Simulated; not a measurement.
## Geometry relaxation, with input and output: Ge2SiN (part 1 of 3)

System: Ge2SiN (P1, 8 atoms in the cell).
Method: DFT PBE, scalar-relativistic, plane waves, PAW.

The structure was made by a generator, so it may or may not be a known phase. The run did not end well. Figures and captions count atoms from 1; the log counts them from 0 in places.

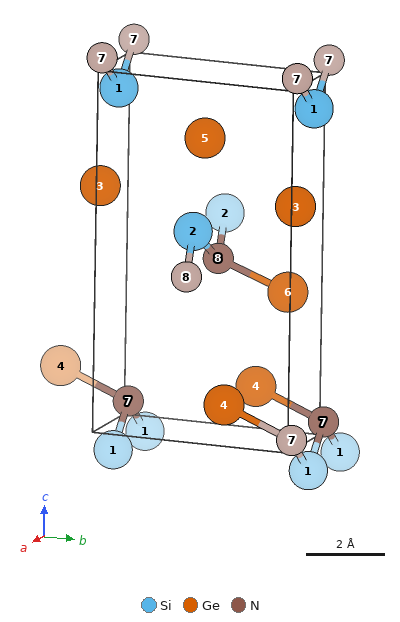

**Figure 1.** The structure as given in the input (ball-and-stick view of the cell of the calculation, seen slightly off an axis; neighbours outside the cell are drawn fainter; atoms are numbered from 1 in the order of the input).

**The input**
```yaml
crystal:
  lattice:
    - [2.836183597, 0.0, 0.0]
    - [-0.4569168603, 5.1580105178, 0.0]
    - [-0.5121603949, -0.6560529597, 9.4103305364]
  atoms:
    - { symbol: Si, position: [0.5924390589, 0.0413922613, 0.9333178399] }
    - { symbol: Si, position: [0.590469205, 0.4324086412, 0.5592091375] }
    - { symbol: Ge, position: [0.7575906419, 0.9808688446, 0.6681060454] }
    - { symbol: Ge, position: [0.0372591777, 0.6765960491, 0.1164723788] }
    - { symbol: Ge, position: [0.701208999, 0.5035270933, 0.8270405971] }
    - { symbol: Ge, position: [0.1268281561, 0.8467596738, 0.3913615067] }
    - { symbol: "N", position: [0.1134950173, 0.0375382851, 0.0430665653] }
    - { symbol: "N", position: [0.0807097442, 0.4809091517, 0.4614259292] }
basis:
  ecutwfc: 420
kpoints:
  mp_grid: { grid: [6, 4, 2] }
hamiltonian:
  xc: pbe
scf:
  occupations: { method: gaussian, width: 0.1 }
  lower_state_search: "off"
output:
  forces: true
  stress: true
  eigenvalues: true
relax:
  adjacent_minimum: "off"
  f_tol: 0.04
  max_steps: 70
  cell: { stress_tol: 0.4 }
```

Machine: 1 thread of Intel Xeon (Granite Rapids), 32 GiB of memory available, shared host.

Launched with:
```bash
dft run input.yaml --threads 1 --pin off --max-ram 2560MiB --backend cpu --events-out ev --progress --plain --runs-dir out
```

**What the program printed**
```
Engine: dft, x86_64-unknown-linux-gnu
Pseudopotentials: kind: paw
Pseudopotential: Si, paw, valence charge 4, recommended cutoff 420 eV (normal), Si.paw
Pseudopotential: Ge, paw, valence charge 14, recommended cutoff 420 eV (normal), Ge.paw
Pseudopotential: N, paw, valence charge 5, recommended cutoff 420 eV (normal), N.paw
Functional definition: PBE
  parameter kappa = 0.804
  parameter beta = 0.06672455060314922
  exchange = pbe_x(kappa = kappa, mu = beta*pi^2/3)
  correlation = pbe_c(beta = beta)
Crystal: 8 atoms, lattice volume = 137.664 Å³
Basis set: ecut = 420 eV, 2707 PW (Γ), exchange–correlation on 40×72×128 points (8 copies of the dense FFT grid, shifted against one another)
Bands: 45, of which v1, the nominal top of the filled ones, is band 37 counted from 1 (36 counted from 0)
Symmetry: 1 space group operations
Space group: P1 (ITA 1), of the structure as read, at distance tolerance 5.2e-5 Å
k-points: 28 of 48 (time reversal used)
Non-local potential: Si, projectors of the file, l = 0: 2, l = 1: 2, l = 2: 2
Non-local potential: Ge, projectors of the file, l = 0: 2, l = 1: 2, l = 2: 3, l = 3: 1
Non-local potential: N, projectors of the file, l = 0: 2, l = 1: 2, l = 2: 1
PAW form: soft (Blöchl's): semilocal exchange-correlation on the pseudo side does not see the compensation charge
PAW one-centre angular grid: Si, 110 points (default); XC on 64 Gauss nodes
PAW one-centre angular grid: Ge, 590 points (default); XC on 64 Gauss nodes
PAW one-centre angular grid: N, 110 points (default); XC on 64 Gauss nodes
Initial density: superposition of atomic densities (neutral atoms: chi_scale 0, normalization atom), corrected by the library's trained network
Initial wavefunctions: pseudopotential atomic-orbital guess
Functional: x = pbe(κ = 0.804, μ = 0.2195149727645171), c = pbe(β = 0.06672455060314922)
SCF iter   1: F=—  HF=-19218.735367 eV  |F-HF|=—  |Δ(HF+E_count)|=         —  Δρ=3.93e-3  dr2=1.21e-1  ethr=1.77e-3  ⟨swp⟩=6.8  Hψ=5075  notcnv=0  defer=2
preconditioner: auto → LDOS  [insulator: Δε(μ)=0.130 eV  Ē_g=19.162 eV  σ=0.100 eV  W_gap=0.61  n_scr=30 (ndim 8)  ℏωp=27.2 eV  f_vac=0.066  D(μ)=2.08/eV (n_scr^D=10)  ε∞_Penn≈3.0  β→1.0]
SCF iter   2: F=—  HF=-19218.729160 eV  |F-HF|=—  |Δ(HF+E_count)|=   6.21e-3  Δρ=2.57e-3  dr2=5.08e-2  ethr=1.64e-4  ⟨swp⟩=2.0  Hψ=1787  notcnv=0  defer=65
SCF iter   3: F=—  HF=-19218.721845 eV  |F-HF|=—  |Δ(HF+E_count)|=   7.31e-3  Δρ=4.25e-4  dr2=7.46e-4  ethr=6.87e-5  ⟨swp⟩=2.0  Hψ=1445  notcnv=0  defer=65
SCF iter   4: F=—  HF=-19218.721840 eV  |F-HF|=—  |Δ(HF+E_count)|=   5.65e-6  Δρ=1.15e-4  dr2=2.97e-5  ethr=1.01e-6  ⟨swp⟩=2.0  Hψ=1606  notcnv=0  defer=65
SCF iter   5: F=—  HF=-19218.721788 eV  |F-HF|=—  |Δ(HF+E_count)|=   5.11e-5  Δρ=3.70e-5  dr2=3.31e-6  ethr=4.01e-8  ⟨swp⟩=3.0  Hψ=2392  notcnv=0  defer=29
SCF iter   6: F=—  HF=-19218.721788 eV  |F-HF|=—  |Δ(HF+E_count)|=   1.20e-7  Δρ=9.37e-6  dr2=1.11e-7  ethr=4.47e-9  ⟨swp⟩=3.0  Hψ=2324  notcnv=0  defer=29
SCF iter   7: F=-19218.721788 eV  HF=-19218.721788 eV  |F-HF|=1.56e-10  |Δ(HF+E_count)|=   6.91e-8  Δρ=2.61e-6  dr2=1.01e-8  ethr=1.35e-10  ⟨swp⟩=10.2  Hψ=4992  notcnv=0
SCF 1 converged in 7 iterations: F = -19218.721788 eV  dr2 = 1.01e-8
  greatest PAW one-centre occupation: 0.998 electrons in one spin orbital (limit 2), on the Ge atom at site 5 (counted from 0), in its partial waves of l = 2
relax step   1: F+E_penalty+E_count = -19218.72178834 eV  Δ(F+E_penalty+E_count) = +0.000e0 eV  max|allowed force component| = 8.120e-1 eV/Å  Δτ_max = 0.0000 Å  P = +0.225 GPa  Ω = 137.664 Å³  (7 SCF iters, dr2 threshold 1.00e-7 eV, accepted)
Crystal: 8 atoms, lattice volume = 140.851 Å³
Basis set: ecut = 420 eV, 2757 PW (Γ), exchange–correlation on 40×72×128 points (8 copies of the dense FFT grid, shifted against one another)
Initial density: handed on by an earlier stage of this run
Initial wavefunctions: those handed on with the density
iter 1 solved again at ethr=1.67e-4 eV; its pass at ethr=3.10e-3 eV (dr2=1.24e-1 eV) is discarded
SCF iter   1: F=—  HF=-19219.080992 eV  |F-HF|=—  |Δ(HF+E_count)|=         —  Δρ=9.93e-3  dr2=1.23e-1  ethr=1.67e-4  ⟨swp⟩=1.1  Hψ=7106  notcnv=0
preconditioner: auto → LDOS  [metal: Δε(μ)=0.058 eV  Ē_g=19.204 eV  σ=0.100 eV  W_gap=0.32  n_scr=30 (ndim 8)  ℏωp=26.9 eV  f_vac=0.075  D(μ)=2.17/eV (n_scr^D=10)  β→1.0]
SCF iter   2: F=—  HF=-19219.075168 eV  |F-HF|=—  |Δ(HF+E_count)|=   5.82e-3  Δρ=3.35e-3  dr2=4.60e-2  ethr=1.66e-4  ⟨swp⟩=2.4  Hψ=2123  notcnv=0
SCF iter   3: F=—  HF=-19219.066864 eV  |F-HF|=—  |Δ(HF+E_count)|=   8.30e-3  Δρ=7.98e-4  dr2=2.87e-3  ethr=6.22e-5  ⟨swp⟩=2.1  Hψ=1863  notcnv=0
SCF iter   4: F=—  HF=-19219.066352 eV  |F-HF|=—  |Δ(HF+E_count)|=   5.12e-4  Δρ=1.85e-4  dr2=6.07e-5  ethr=3.88e-6  ⟨swp⟩=2.6  Hψ=2146  notcnv=0
SCF iter   5: F=—  HF=-19219.066273 eV  |F-HF|=—  |Δ(HF+E_count)|=   7.91e-5  Δρ=5.25e-5  dr2=3.80e-6  ethr=8.20e-8  ⟨swp⟩=2.0  Hψ=2288  notcnv=0
SCF iter   6: F=-19219.066273 eV  HF=-19219.066274 eV  |F-HF|=3.44e-8  |Δ(HF+E_count)|=   8.20e-7  Δρ=1.75e-5  dr2=4.17e-7  ethr=1.08e-9  ⟨swp⟩=7.5  Hψ=5842  notcnv=0
SCF 2 converged in 6 iterations: F = -19219.066273 eV  dr2 = 4.17e-7
relax step   2: F+E_penalty+E_count = -19219.06627348 eV  Δ(F+E_penalty+E_count) = -3.445e-1 eV  max|allowed force component| = 6.411e-1 eV/Å  Δτ_max = 0.1961 Å  P = -0.647 GPa  Ω = 140.851 Å³  energy of the carried Pulay correction = -2.953e-3 eV  (6 SCF iters, dr2 threshold 8.00e-7 eV, accepted)
[... from here on the SCF iterations and repeated set-up lines of each step are left out, up to the last step ...]
SCF 3 converged in 7 iterations: F = -19219.257549 eV  dr2 = 1.13e-7
relax step   3: F+E_penalty+E_count = -19219.25754902 eV  Δ(F+E_penalty+E_count) = -1.913e-1 eV  max|allowed force component| = 7.713e-1 eV/Å  Δτ_max = 0.1948 Å  P = -0.091 GPa  Ω = 143.253 Å³  energy of the carried Pulay correction = -5.135e-3 eV  (7 SCF iters, dr2 threshold 8.00e-7 eV, accepted)
SCF 4 converged in 6 iterations: F = -19219.469706 eV  dr2 = 4.36e-7
relax step   4: F+E_penalty+E_count = -19219.46970566 eV  Δ(F+E_penalty+E_count) = -2.122e-1 eV  max|allowed force component| = 4.462e-1 eV/Å  Δτ_max = 0.0842 Å  P = -0.602 GPa  Ω = 146.830 Å³  energy of the carried Pulay correction = -8.316e-3 eV  (6 SCF iters, dr2 threshold 8.00e-7 eV, accepted)
SCF 5 converged in 7 iterations: F = -19219.634297 eV  dr2 = 5.73e-8
relax step   5: F+E_penalty+E_count = -19219.63429667 eV  Δ(F+E_penalty+E_count) = -1.646e-1 eV  max|allowed force component| = 5.325e-1 eV/Å  Δτ_max = 0.1160 Å  P = -0.157 GPa  Ω = 148.578 Å³  energy of the carried Pulay correction = -9.841e-3 eV  (7 SCF iters, dr2 threshold 8.00e-7 eV, accepted)
SCF 6 converged in 7 iterations: F = -19219.681804 eV  dr2 = 4.93e-7
relax step   6: F+E_penalty+E_count = -19219.68180415 eV  Δ(F+E_penalty+E_count) = -4.751e-2 eV  max|allowed force component| = 4.882e-1 eV/Å  Δτ_max = 0.1949 Å  P = +0.734 GPa  Ω = 150.470 Å³  energy of the carried Pulay correction = -1.147e-2 eV  (7 SCF iters, dr2 threshold 8.00e-7 eV, accepted)
SCF 7 converged in 7 iterations: F = -19219.678593 eV  dr2 = 6.21e-8
relax step   7: F+E_penalty+E_count = -19219.67859305 eV  Δ(F+E_penalty+E_count) = +3.211e-3 eV  max|allowed force component| = 2.252e-1 eV/Å  Δτ_max = 0.1882 Å  P = -0.976 GPa  Ω = 157.609 Å³  energy of the carried Pulay correction = -1.744e-2 eV  (7 SCF iters, dr2 threshold 8.00e-7 eV, accepted)
SCF 8 converged in 6 iterations: F = -19219.742382 eV  dr2 = 5.30e-7
relax step   8: F+E_penalty+E_count = -19219.74238176 eV  Δ(F+E_penalty+E_count) = -6.379e-2 eV  max|allowed force component| = 9.479e-2 eV/Å  Δτ_max = 0.1008 Å  P = -0.076 GPa  Ω = 152.831 Å³  energy of the carried Pulay correction = -1.348e-2 eV  (6 SCF iters, dr2 threshold 8.00e-7 eV, accepted)
SCF 9 converged in 6 iterations: F = -19219.750347 eV  dr2 = 2.20e-7
relax step   9: F+E_penalty+E_count = -19219.75034675 eV  Δ(F+E_penalty+E_count) = -7.965e-3 eV  max|allowed force component| = 7.737e-2 eV/Å  Δτ_max = 0.0400 Å  P = -0.125 GPa  Ω = 152.418 Å³  energy of the carried Pulay correction = -1.313e-2 eV  (6 SCF iters, dr2 threshold 5.62e-7 eV, accepted)
SCF 10 converged in 7 iterations: F = -19219.757026 eV  dr2 = 2.63e-8
relax step  10: F+E_penalty+E_count = -19219.75702594 eV  Δ(F+E_penalty+E_count) = -6.679e-3 eV  max|allowed force component| = 7.798e-2 eV/Å  Δτ_max = 0.0597 Å  P = -0.026 GPa  Ω = 151.982 Å³  energy of the carried Pulay correction = -1.276e-2 eV  (7 SCF iters, dr2 threshold 3.74e-7 eV, accepted)
SCF 11 converged in 7 iterations: F = -19219.759774 eV  dr2 = 5.42e-8
relax step  11: F+E_penalty+E_count = -19219.75977424 eV  Δ(F+E_penalty+E_count) = -2.748e-3 eV  max|allowed force component| = 6.211e-2 eV/Å  Δτ_max = 0.0783 Å  P = -0.020 GPa  Ω = 152.188 Å³  energy of the carried Pulay correction = -1.293e-2 eV  (7 SCF iters, dr2 threshold 6.87e-7 eV, accepted)
SCF 12 converged in 5 iterations: F = -19219.763813 eV  dr2 = 6.01e-7
relax step  12: F+E_penalty+E_count = -19219.76381329 eV  Δ(F+E_penalty+E_count) = -4.039e-3 eV  max|allowed force component| = 8.491e-2 eV/Å  Δτ_max = 0.0690 Å  P = -0.066 GPa  Ω = 151.850 Å³  energy of the carried Pulay correction = -1.265e-2 eV  (5 SCF iters, dr2 threshold 8.00e-7 eV, accepted)
SCF 13 converged in 6 iterations: F = -19219.768418 eV  dr2 = 2.15e-7
relax step  13: F+E_penalty+E_count = -19219.76841823 eV  Δ(F+E_penalty+E_count) = -4.605e-3 eV  max|allowed force component| = 6.525e-2 eV/Å  Δτ_max = 0.0839 Å  P = -0.074 GPa  Ω = 150.811 Å³  energy of the carried Pulay correction = -1.176e-2 eV  (6 SCF iters, dr2 threshold 4.51e-7 eV, accepted)
SCF 14 converged in 7 iterations: F = -19219.771388 eV  dr2 = 8.57e-9
relax step  14: F+E_penalty+E_count = -19219.77138778 eV  Δ(F+E_penalty+E_count) = -2.970e-3 eV  max|allowed force component| = 6.153e-2 eV/Å  Δτ_max = 0.1269 Å  P = -0.021 GPa  Ω = 149.782 Å³  energy of the carried Pulay correction = -1.088e-2 eV  (7 SCF iters, dr2 threshold 4.86e-7 eV, accepted)
SCF 15 converged in 5 iterations: F = -19219.773695 eV  dr2 = 9.92e-8
relax step  15: F+E_penalty+E_count = -19219.77369524 eV  Δ(F+E_penalty+E_count) = -2.307e-3 eV  max|allowed force component| = 4.522e-2 eV/Å  Δτ_max = 0.0218 Å  P = -0.054 GPa  Ω = 149.833 Å³  energy of the carried Pulay correction = -1.092e-2 eV  (5 SCF iters, dr2 threshold 8.00e-7 eV, accepted)
SCF 16 converged in 6 iterations: F = -19219.775795 eV  dr2 = 1.23e-7
relax step  16: F+E_penalty+E_count = -19219.77579469 eV  Δ(F+E_penalty+E_count) = -2.099e-3 eV  max|allowed force component| = 5.737e-2 eV/Å  Δτ_max = 0.0464 Å  P = +0.075 GPa  Ω = 148.597 Å³  energy of the carried Pulay correction = -9.858e-3 eV  (6 SCF iters, dr2 threshold 6.65e-7 eV, accepted)
SCF 17 converged in 5 iterations: F = -19219.776241 eV  dr2 = 6.71e-8
relax step  17: F+E_penalty+E_count = -19219.77624121 eV  Δ(F+E_penalty+E_count) = -4.465e-4 eV  max|allowed force component| = 2.374e-2 eV/Å  Δτ_max = 0.0174 Å  P = -0.082 GPa  Ω = 149.303 Å³  energy of the carried Pulay correction = -1.047e-2 eV  (5 SCF iters, dr2 threshold 2.06e-7 eV, accepted)
SCF 18 converged in 7 iterations: F = -19219.891927 eV  dr2 = 3.34e-9
relax step  18: F+E_penalty+E_count = -19219.89192709 eV  Δ(F+E_penalty+E_count) = -1.157e-1 eV  max|allowed force component| = 2.547e-2 eV/Å  Δτ_max = 0.0000 Å  P = +0.890 GPa  Ω = 149.303 Å³  stress off target by 2.16e0 GPa  SCF on the basis re-selected at this cell (its energy is not comparable with the rows above)  (7 SCF iters)
SCF 19 converged in 7 iterations: F = -19219.943797 eV  dr2 = 1.10e-7
relax step  19: F+E_penalty+E_count = -19219.94379661 eV  Δ(F+E_penalty+E_count) = -5.187e-2 eV  max|allowed force component| = 1.060e-1 eV/Å  Δτ_max = 0.1974 Å  P = +0.124 GPa  Ω = 153.600 Å³  energy of the carried Pulay correction = -3.862e-3 eV  (7 SCF iters, dr2 threshold 8.00e-7 eV, accepted)
SCF 20 converged in 7 iterations: F = -19219.955427 eV  dr2 = 3.17e-8
relax step  20: F+E_penalty+E_count = -19219.95542725 eV  Δ(F+E_penalty+E_count) = -1.163e-2 eV  max|allowed force component| = 7.333e-2 eV/Å  Δτ_max = 0.1156 Å  P = -0.259 GPa  Ω = 155.437 Å³  energy of the carried Pulay correction = -5.508e-3 eV  (7 SCF iters, dr2 threshold 8.00e-7 eV, accepted)
SCF 21 converged in 7 iterations: F = -19219.959580 eV  dr2 = 3.58e-8
relax step  21: F+E_penalty+E_count = -19219.95958010 eV  Δ(F+E_penalty+E_count) = -4.153e-3 eV  max|allowed force component| = 1.078e-1 eV/Å  Δτ_max = 0.0906 Å  P = -0.712 GPa  Ω = 157.437 Å³  energy of the carried Pulay correction = -7.281e-3 eV  (7 SCF iters, dr2 threshold 8.00e-7 eV, accepted)
SCF 22 converged in 6 iterations: F = -19219.965669 eV  dr2 = 9.06e-8
relax step  22: F+E_penalty+E_count = -19219.96566939 eV  Δ(F+E_penalty+E_count) = -6.089e-3 eV  max|allowed force component| = 1.251e-1 eV/Å  Δτ_max = 0.0422 Å  P = -0.196 GPa  Ω = 156.210 Å³  energy of the carried Pulay correction = -6.227e-3 eV  (6 SCF iters, dr2 threshold 8.00e-7 eV, accepted)
SCF 23 converged in 6 iterations: F = -19219.968966 eV  dr2 = 5.89e-7
relax step  23: F+E_penalty+E_count = -19219.96896624 eV  Δ(F+E_penalty+E_count) = -3.297e-3 eV  max|allowed force component| = 3.730e-2 eV/Å  Δτ_max = 0.0708 Å  P = -0.125 GPa  Ω = 156.500 Å³  energy of the carried Pulay correction = -6.471e-3 eV  (6 SCF iters, dr2 threshold 8.00e-7 eV, accepted)
SCF 24 converged in 8 iterations: F = -19219.963075 eV  dr2 = 7.41e-10
relax step  24: F+E_penalty+E_count = -19219.96307540 eV  Δ(F+E_penalty+E_count) = +5.891e-3 eV  max|allowed force component| = 7.990e-2 eV/Å  Δτ_max = 0.0982 Å  P = +0.174 GPa  Ω = 156.120 Å³  energy of the carried Pulay correction = -6.167e-3 eV  (8 SCF iters, rejected (line search))
```

The PBE cell relaxation behind this (8 atoms in its input) was stopped at its time limit after 3.9 min of wall time on one thread of Intel Xeon 6975P-C (Granite Rapids). The machine was shared, so the time is rough. The program was a development build.
